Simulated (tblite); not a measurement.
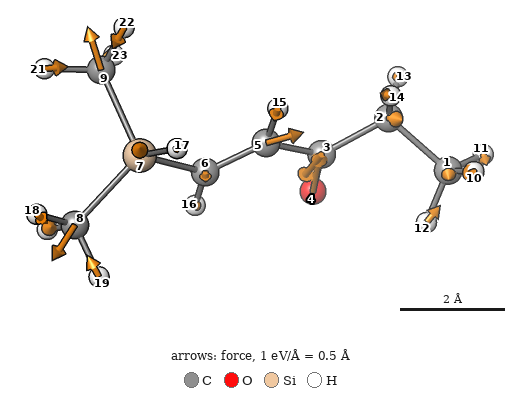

Starting geometry of C$_{7}$H$_{14}$OSi with the computed forces as orange arrows. The picture is a ball-and-stick view, seen at a tilt.

Method: GFN2-xTB geometry optimisation, gas phase (tblite). 

> What follows when this structure is relaxed?

It isn't relaxed: the largest force vector, on the O atom, is 2.81 eV/Å. The final displacements have little in common with the starting forces (cosine between the two patterns 0.16). After 172 geometry steps the energy has fallen by 15.6 kcal/mol. The atom that moves furthest after the best rigid fit is an H atom (1.92 Å). By element the largest moves are H 1.92 Å, O 1.00 Å, C 0.63 Å, Si 0.22 Å. Near-neighbour distances that change, for instance: C–Si 1.823 → 1.891 Å, C–Si 1.851 → 1.899 Å, C–O 1.255 → 1.211 Å, C–H 1.128 → 1.086 Å. Among the angles between lasting bonds that change: C–C–Si 117.9° → 125.1°, C–C–H 105.4° → 110.7°, C–C–H 120.7° → 115.7°. Among other motions, groups turn about C–C by about 60°, C–C by about 50°, C–Si by about 45°.

The GFN2-xTB geometry optimisation behind this (23 atoms in its input) took 4.6 s of wall time on one thread of Intel Xeon at 2.5 GHz, with a peak memory of 0.18 GiB. The host was shared with other jobs, which can slow a run.
